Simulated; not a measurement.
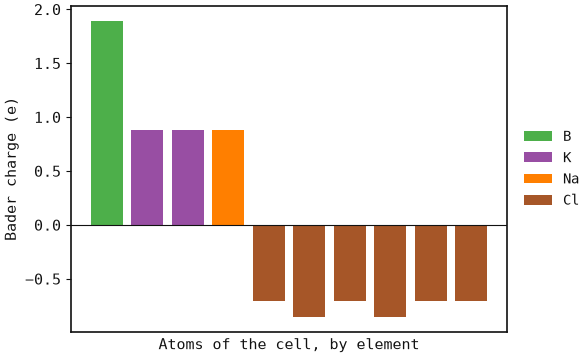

Describe the figure.

Bader charges of the atoms (positive: electrons lost). System: K$_{2}$NaBCl$_{6}$, space group P1 (No. 1), 10 atoms in the cell. Level of theory: DFT PBE, scalar-relativistic, plane waves, PAW, no spin polarisation, 4×4×4 k mesh.

The Bader charges are B +1.89 e, K +0.88 e, Na +0.88 e and Cl from −0.86 to −0.70 e. Summed over the cell, B gives up most (1.9 e) and Cl takes most (4.5 e).

The structure is an invented one, so it need not be a known or stable phase.

Time and hardware: the PBE single point behind this (10 atoms in its input) took 7.9 min of wall time on one thread of Arm Neoverse V1, with a peak memory of 1.3 GiB. The host was shared with other jobs. The program was a development build.
